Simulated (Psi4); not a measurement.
## Geometry relaxation of BH (part 1 of 3)

BH (borane(1)), SMILES [BH], computed with r2SCAN/def2-SVP, RKS (Psi4 1.11).

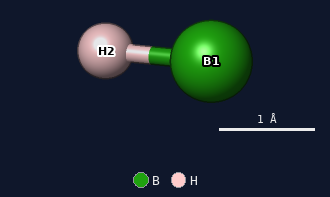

*The starting structure (ball-and-stick view, seen at a tilt; atoms are numbered from 1 in the order of the input).*

The input (input.inp)
```
memory 1600 MB

molecule m {
  B      0.00000000     0.00000000     0.00000000
  H      0.00000000     0.00000000     2.32889848
  units au
  symmetry c1
}

set globals {
  reference rks
  puream true
  scf_type pk
  dft_radial_points 99
  dft_spherical_points 590
  g_convergence gau_tight
  geom_maxiter 50
}

opt("r2scan/def2-SVP")
print_variables()
```

Machine: 1 thread of AMD EPYC (Zen 3), 12 GiB of memory available, shared host.

Command:
```bash
psi4 -i input.inp -o input.out -n 1
```

Output
```
Psi4 1.11 release

gradient() will perform analytic gradient computation.

   => Loading Basis Set <=

    Name: DEF2-SVP
    Role: ORBITAL
    Keyword: BASIS

         ---------------------------------------------------------
                                   SCF
                              RKS Reference
                        1 Threads,   1525 MiB Core
         ---------------------------------------------------------

  ==> Geometry <==

    Molecular point group: c1
    Full point group: C_inf_v

    Geometry (in Bohr), charge = 0, multiplicity = 1:

       Center              X                  Y                   Z               Mass
    ------------   -----------------  -----------------  -----------------  -----------------
         B            0.000000000000     0.000000000000    -0.195314697358    11.009305360000
         H            0.000000000000     0.000000000000     2.133583782642     1.007825032230

  Running in c1 symmetry.

  Rotational constants: A = ************  B =     12.02123  C =     12.02123 [cm^-1]
  Rotational constants: A = ************  B = 360387.34609  C = 360387.34609 [MHz]
  Nuclear repulsion =    2.146937723107621

  Charge       = 0
  Multiplicity = 1
  Electrons    = 6
  Nalpha       = 3
  Nbeta        = 3

  ==> Algorithm <==

  SCF Algorithm Type is PK.
  DIIS enabled.
  MOM disabled.
  Fractional occupation disabled.
  Guess Type is SAD.
  Energy threshold   = 1.00e-08
  Density threshold  = 1.00e-08
  Integral threshold = 1.00e-12

  ==> Primary Basis <==

  Basis Set: DEF2-SVP
    Blend: DEF2-SVP
    Number of shells: 9
    Number of basis functions: 19
    Number of Cartesian functions: 20
    Spherical Harmonics?: true
    Max angular momentum: 2

  ==> DFT Potential <==

   => LibXC <=

    Version 7.1.2

   => Composite Functional: R2SCAN <=

    r2SCAN Meta-GGA XC Functional  (0.1021/acs.jpclett.0c02405)

    Deriv               =              1
    GGA                 =           TRUE
    Meta                =           TRUE

    Exchange Hybrid     =          FALSE
    MP2 Hybrid          =          FALSE

   => Exchange Functionals <=

    1.0000   XC_MGGA_X_R2SCAN

   => Correlation Functionals <=

    1.0000   XC_MGGA_C_R2SCAN

   => LibXC Density Thresholds  <==

    XC_MGGA_C_R2SCAN:  1.00E-15
    XC_MGGA_X_R2SCAN:  1.00E-11

   => Molecular Quadrature <=

    Radial Scheme          =       TREUTLER
    Pruning Scheme         =           NONE
    Nuclear Scheme         =       TREUTLER

    Blocking Scheme        =         OCTREE
    BS radius alpha        =              1
    Pruning alpha          =              1
    Radial Points          =             99
    Spherical Points       =            590
    Total Points           =         112078
    Total Blocks           =            896
    Max Points             =            256
    Max Functions          =             19
    Weights Tolerance      =       1.00E-15

  ==> Integral Setup <==

  Using in-core PK algorithm.
   Calculation information:
      Number of atoms:                   2
      Number of AO shells:               9
      Number of primitives:             17
      Number of atomic orbitals:        20
      Number of basis functions:        19

      Integral cutoff                 1.00e-12
      Number of threads:                 1

  Performing in-core PK
  Using 36290 doubles for integral storage.
  We computed 1035 shell quartets total.
  Whereas there are 1035 unique shell quartets.

  ==> DiskJK: Disk-Based J/K Matrices <==

    J tasked:                  Yes
    K tasked:                   No
    wK tasked:                  No
    Memory [MiB]:              988
    Schwarz Cutoff:          1E-12

  Cached 100.0% of DFT collocation blocks in 0.152 [GiB].

  Minimum eigenvalue in the overlap matrix is 3.1425547950E-02.
  Reciprocal condition number of the overlap matrix is 9.8612215471E-03.
    Using symmetric orthogonalization.

  ==> Pre-Iterations <==

  SCF Guess: Superposition of Atomic Densities via on-the-fly atomic UHF (no occupation information).

   -------------------------
    Irrep   Nso     Nmo
   -------------------------
     A         19      19
   -------------------------
    Total      19      19
   -------------------------

  ==> Iterations <==

                        Total Energy        Delta E     RMS |[F,P]|

   @RKS iter SAD:   -24.87007586391560   -2.48701e+01   0.00000e+00
   @RKS iter   1:   -25.22361800771253   -3.53542e-01   4.65659e-03 ADIIS/DIIS
   @RKS iter   2:   -25.23095582463575   -7.33782e-03   1.91042e-03 ADIIS/DIIS
   @RKS iter   3:   -25.23229210048205   -1.33628e-03   3.82965e-04 ADIIS/DIIS
   @RKS iter   4:   -25.23234464157840   -5.25411e-05   3.66085e-05 DIIS
   @RKS iter   5:   -25.23234510860701   -4.67029e-07   3.43841e-06 DIIS
   @RKS iter   6:   -25.23234511169041   -3.08340e-09   2.64178e-07 DIIS
   @RKS iter   7:   -25.23234511171725   -2.68336e-11   5.15343e-09 DIIS
  Energy and wave function converged.

  ==> Post-Iterations <==

   Electrons on quadrature grid:
      Ntotal   =    6.0000000024 ; deviation = 2.390e-09

    Orbital Energies [Eh]
    ---------------------

    Doubly Occupied:

       1A     -6.730107     2A     -0.450267     3A     -0.206648

    Virtual:

       4A     -0.114106     5A     -0.114106     6A      0.136310
       7A      0.216020     8A      0.289111     9A      0.327506
      10A      0.327506    11A      0.645219    12A      0.924107
      13A      0.924107    14A      1.039410    15A      1.039410
      16A      1.361010    17A      1.754466    18A      1.754466
      19A      2.445628

    Final Occupation by Irrep:
              A
    DOCC [     3 ]
    NA   [     3 ]
    NB   [     3 ]

  @RKS Final Energy:   -25.23234511171725

   => Energetics <=

    Nuclear Repulsion Energy =              2.1469377231076212
    One-Electron Energy =                 -37.1699817155759433
    Two-Electron Energy =                  14.0468658449914319
    DFT Exchange-Correlation Energy =      -4.2561669642403546
    Empirical Dispersion Energy =           0.0000000000000000
    VV10 Nonlocal Energy =                  0.0000000000000000
    Total Energy =                        -25.2323451117172475

Computation Completed

Properties will be evaluated at   0.000000,   0.000000,   0.000000 [a0]

Properties computed using the SCF density matrix

 Multipole Moments:

 ------------------------------------------------------------------------------------
     Multipole            Electronic (a.u.)      Nuclear  (a.u.)        Total (a.u.)
 ------------------------------------------------------------------------------------

 L = 1.  Multiply by 2.5417464519 to convert [e a0] to [Debye]
 Dipole X            :          0.0000000            0.0000000            0.0000000
 Dipole Y            :         -0.0000000            0.0000000           -0.0000000
 Dipole Z            :         -0.5011298            1.1570103            0.6558805
 Magnitude           :                                                    0.6558805

 ------------------------------------------------------------------------------------

	total time  =          3 seconds =       0.05 minutes

         ------------------------------------------------------------
                                   SCF GRAD
         ------------------------------------------------------------

  ==> Geometry <==

    Molecular point group: c1
    Full point group: C_inf_v

    Geometry (in Bohr), charge = 0, multiplicity = 1:

       Center              X                  Y                   Z               Mass
    ------------   -----------------  -----------------  -----------------  -----------------
         B            0.000000000000     0.000000000000    -0.195314697358    11.009305360000
         H            0.000000000000     0.000000000000     2.133583782642     1.007825032230

  Nuclear repulsion =    2.146937723107621

  ==> Basis Set <==

  Basis Set: DEF2-SVP
    Blend: DEF2-SVP
    Number of shells: 9
    Number of basis functions: 19
    Number of Cartesian functions: 20
    Spherical Harmonics?: true
    Max angular momentum: 2

  ==> DirectJKGrad: Integral-Direct SCF Gradients <==

    Gradient:                    1
    J tasked:                  Yes
    K tasked:                   No
    wK tasked:                  No
    Integrals threads:           1
    Schwarz Cutoff:          1E-12

   => Molecular Quadrature <=

    Radial Scheme          =       TREUTLER
    Pruning Scheme         =           NONE
    Nuclear Scheme         =       TREUTLER

    Blocking Scheme        =         OCTREE
    BS radius alpha        =              1
    Pruning alpha          =              1
    Radial Points          =             99
    Spherical Points       =            590
    Total Points           =         112078
    Total Blocks           =            896
    Max Points             =            256
    Max Functions          =             19
    Weights Tolerance      =       1.00E-15

  -Total Gradient:
     Atom            X                  Y                   Z
    ------   -----------------  -----------------  -----------------
       1       -0.000000000000    -0.000000000000     0.007985430432
       2       -0.000000000000    -0.000000000000    -0.007823356521

	total time  =          0 seconds =       0.00 minutes

    			-----------------------------------------

    			 OPTKING 3.0: for geometry optimizations

    			        with contributions from

    			-----------------------------------------

	                            ===> Fragment 1 <==

	 Z (Atomic Numbers)          Masses                          Geom
	       5.000000            11.009305          0.00000000  0.00000000 -0.19531470
	       1.000000             1.007825          0.00000000  0.00000000  2.13358378

	 - Coordinate -           - BOHR/RAD -       - ANG/DEG -
	 R(1,2)           =         2.328898           1.232400

	        --- Internal Coordinate Step in ANG or DEG, aJ/ANG or AJ/DEG ---
	-------------------------------------------------------------------------------
	           Coordinate      Previous         Force          Change          New
	           ----------      --------        ------          ------        ------
	               R(1,2)       1.23240        0.06512        0.01861       1.25101
	-------------------------------------------------------------------------------

	                                 ==> Convergence Check <==

	Measures of convergence in internal coordinates in au.

	Criteria marked as inactive (o), active & met (*), and active & unmet ( ).

	----------------------------------------------------------------------------------------------~
	   Step    Total Energy     Delta E     Max Force     RMS Force      Max Disp      RMS Disp   ~
	----------------------------------------------------------------------------------------------~
	  Convergence Criteria              o    1.50e-05 *    1.00e-05 *    6.00e-05 *    4.00e-05 *~
	----------------------------------------------------------------------------------------------~
	     1     -25.23234511   -2.52e+01 o    7.90e-03      7.90e-03      3.52e-02      3.52e-02    ~
	----------------------------------------------------------------------------------------------

Next Geometry in Ang
	Fragment 1 (Ang)

	    B   0.0000000000   0.0000000000  -0.1126630076
	    H   0.0000000000   0.0000000000   1.1383508356

    Structure for next step:
    Molecular point group: c1
    Full point group: C_inf_v

    Geometry (in Bohr), charge = 0, multiplicity = 1:

    B            0.000000000000     0.000000000000    -0.198264678564
    H            0.000000000000     0.000000000000     2.165808864249

gradient() will perform analytic gradient computation.

  ==> Geometry <==

    Molecular point group: c1
    Full point group: C_inf_v

    Geometry (in Bohr), charge = 0, multiplicity = 1:

       Center              X                  Y                   Z               Mass
    ------------   -----------------  -----------------  -----------------  -----------------
         B            0.000000000000     0.000000000000    -0.198264678564    11.009305360000
         H            0.000000000000     0.000000000000     2.165808864249     1.007825032230

  Running in c1 symmetry.

  Rotational constants: A = ************  B =     11.66616  C =     11.66616 [cm^-1]
  Rotational constants: A = ************  B = 349742.71989  C = 349742.71989 [MHz]
  Nuclear repulsion =    2.114993425310317

  Charge       = 0
  Multiplicity = 1
  Electrons    = 6
  Nalpha       = 3
  Nbeta        = 3

  ==> Algorithm <==

  SCF Algorithm Type is PK.
  DIIS enabled.
  MOM disabled.
  Fractional occupation disabled.
  Guess Type is READ.
  Energy threshold   = 1.00e-08
  Density threshold  = 1.00e-08
  Integral threshold = 1.00e-12

   => Molecular Quadrature <=

    Radial Scheme          =       TREUTLER
    Pruning Scheme         =           NONE
    Nuclear Scheme         =       TREUTLER

    Blocking Scheme        =         OCTREE
    BS radius alpha        =              1
    Pruning alpha          =              1
    Radial Points          =             99
    Spherical Points       =            590
    Total Points           =         112080
    Total Blocks           =            894
    Max Points             =            256
    Max Functions          =             19
    Weights Tolerance      =       1.00E-15

   => Loading Basis Set <=

    Name: DEF2-SVP
    Role: ORBITAL
    Keyword: BASIS

  Reading orbitals from file scr/output.180.npy, no projection.

  ==> DiskJK: Disk-Based J/K Matrices <==

    J tasked:                  Yes
    K tasked:                   No
    wK tasked:                  No
    Memory [MiB]:              988
    Schwarz Cutoff:          1E-12

  Cached 100.0% of DFT collocation blocks in 0.152 [GiB].

  Minimum eigenvalue in the overlap matrix is 3.2698439580E-02.
  Reciprocal condition number of the overlap matrix is 1.0301539918E-02.
    Using symmetric orthogonalization.

  ==> Pre-Iterations <==

  SCF Guess: Orbitals guess was supplied from a previous computation.

   -------------------------------------------------------
    Irrep   Nso     Nmo     Nalpha   Nbeta   Ndocc  Nsocc
   -------------------------------------------------------
     A         19      19       3       3       3       0
   -------------------------------------------------------
    Total      19      19       3       3       3       0
   -------------------------------------------------------

  ==> Iterations <==

                        Total Energy        Delta E     RMS |[F,P]|

   @RKS iter   0:   -25.22927903885877   -2.52293e+01   9.91915e-04
   @RKS iter   1:   -25.23248101721396   -3.20198e-03   1.80089e-04 ADIIS/DIIS
   @RKS iter   2:   -25.23248924581860   -8.22860e-06   1.04741e-04 ADIIS/DIIS
   @RKS iter   3:   -25.23249324815466   -4.00234e-06   9.59046e-06 DIIS
   @RKS iter   4:   -25.23249328105413   -3.28995e-08   4.54264e-07 DIIS
   @RKS iter   5:   -25.23249328114858   -9.44453e-11   3.17536e-08 DIIS
   @RKS iter   6:   -25.23249328114905   -4.68958e-13   3.99244e-09 DIIS
  Energy and wave function converged.

  ==> Post-Iterations <==

   Electrons on quadrature grid:
      Ntotal   =    6.0000000027 ; deviation = 2.705e-09

    Final Occupation by Irrep:
              A
    DOCC [     3 ]
    NA   [     3 ]
    NB   [     3 ]

  @RKS Final Energy:   -25.23249328114905

   => Energetics <=

    Nuclear Repulsion Energy =              2.1149934253103169
    One-Electron Energy =                 -37.1109511240610672
    Two-Electron Energy =                  14.0147522801995912
    DFT Exchange-Correlation Energy =      -4.2512878625978869
    Empirical Dispersion Energy =           0.0000000000000000
    VV10 Nonlocal Energy =                  0.0000000000000000
    Total Energy =                        -25.2324932811490470

Computation Completed

Properties will be evaluated at   0.000000,   0.000000,   0.000000 [a0]

Properties computed using the SCF density matrix

 Multipole Moments:

 ------------------------------------------------------------------------------------
     Multipole            Electronic (a.u.)      Nuclear  (a.u.)        Total (a.u.)
 ------------------------------------------------------------------------------------

 L = 1.  Multiply by 2.5417464519 to convert [e a0] to [Debye]
 Dipole X            :          0.0000000            0.0000000            0.0000000
 Dipole Y            :          0.0000000            0.0000000            0.0000000
 Dipole Z            :         -0.5407870            1.1744855            0.6336985
 Magnitude           :                                                    0.6336985

 ------------------------------------------------------------------------------------

	total time  =          3 seconds =       0.05 minutes

         ------------------------------------------------------------
                                   SCF GRAD
         ------------------------------------------------------------

  ==> Geometry <==

    Molecular point group: c1
    Full point group: C_inf_v

    Geometry (in Bohr), charge = 0, multiplicity = 1:

       Center              X                  Y                   Z               Mass
    ------------   -----------------  -----------------  -----------------  -----------------
         B            0.000000000000     0.000000000000    -0.198264678564    11.009305360000
         H            0.000000000000     0.000000000000     2.165808864249     1.007825032230
```

Time and hardware: the Psi4 run behind this (2 atoms in its input) took 16 s (wall time) on one thread of AMD EPYC 7R13 (Zen 3). The machine was shared with other jobs.
